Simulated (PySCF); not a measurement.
# C5H13AlO2: what the fields show

Input

```
{"job": {"xc": "B3LYP", "basis": "pcSseg-1", "solvent": "acetonitrile", "kind": "nmr", "pop": true}, "charge": 0, "multiplicity": 1}
C      2.175815     1.372381     0.307346
C      1.052725     0.332537     0.344755
C      1.628558    -1.040552     0.120308
O      1.359920    -1.768470    -0.794560
C     -0.058281     0.654101    -0.659313
O     -1.232548    -0.090192    -0.354181
C     -1.621027    -1.071456    -1.299358
Al    -2.029610    -0.109844     1.351391
H      1.783734     2.352269     0.564816
H      2.955751     1.114368     1.019243
H      2.613468     1.424067    -0.687830
H      0.592103     0.330599     1.342497
H      2.370257    -1.334453     0.886317
H      0.269803     0.429856    -1.678855
H     -0.313485     1.715000    -0.583429
H     -0.805737    -1.771021    -1.492469
H     -2.459686    -1.602461    -0.847313
H     -1.945094    -0.598627    -2.230831
H     -1.269017    -1.337948     1.998709
H     -1.552507     1.340060     1.770642
H     -3.524062    -0.323272     0.921641
```

Launched as:

```sh
OMP_NUM_THREADS=1 python ens_run.py task.json out
```

Geometry: GFN2-xTB.

Level of theory: PySCF 2.14.0, B3LYP/pcSseg-1, SCF density, in a acetonitrile solvent model, non-relativistic.

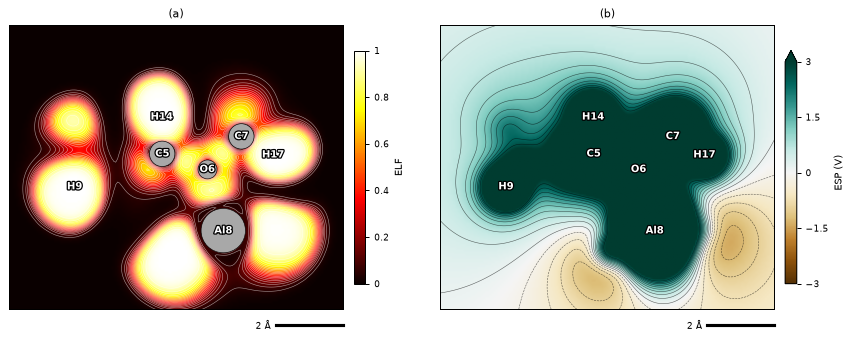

Figure 1. (a) ELF; (b) electrostatic potential on the plane of atoms O6, C5 and H14. Grey discs cover the atomic cores in the ELF map.

What does the map show?

Answer.
- The plane passes through C, O, Al and H nuclei.
- Al–O (1.88 Å): the ELF peaks at about 0.90 in the valence shell of O, 0.6 Å from its nucleus, and is about 0.45 at the midpoint.
- C–H (1.09 Å): the ELF climbs to about 1 towards the hydrogen, as it does in any bond to H (an ordinary covalent bond to hydrogen).
- In this plane, outside the dense part of the molecule, the potential is most negative (−1.4 V) near H21, which lies off the plane.

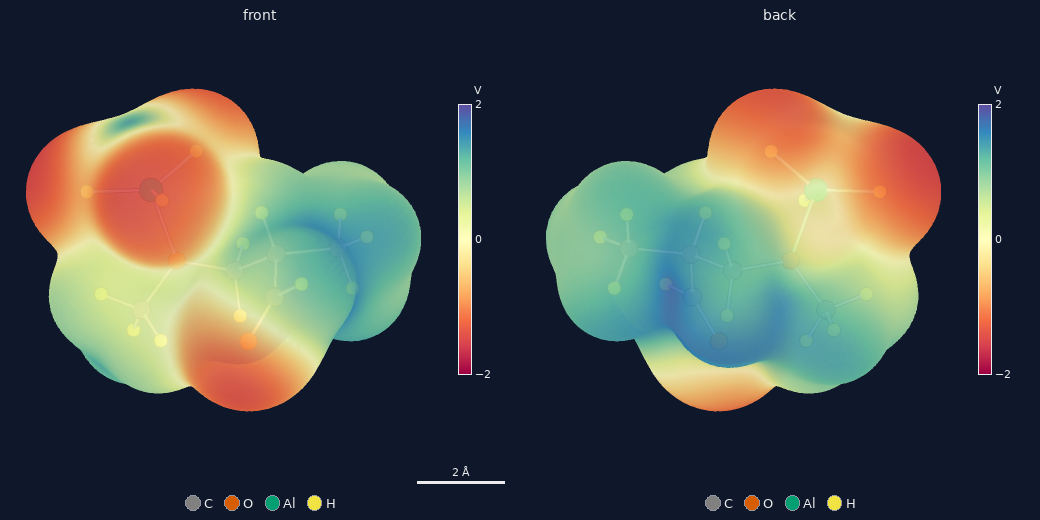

Figure 2. The electrostatic potential painted on the density surface at 0.002 e/bohr³, seen from the front and from behind; the colour scale runs from red (negative) to blue (positive).

Where is the surface potential most negative and most positive?

Answer. The most negative region (about −1.5 V) lies over O4, H19 and H21, the most positive (about +1.7 V) over C3, C5 and H14.

Timing: the B3LYP/pcSseg-1 NMR shielding run behind this (21 atoms in its input) took 46 s (wall time) on one thread of Intel Xeon Platinum 8581C, with a peak memory of 1.1 GiB. The host was shared with other jobs.
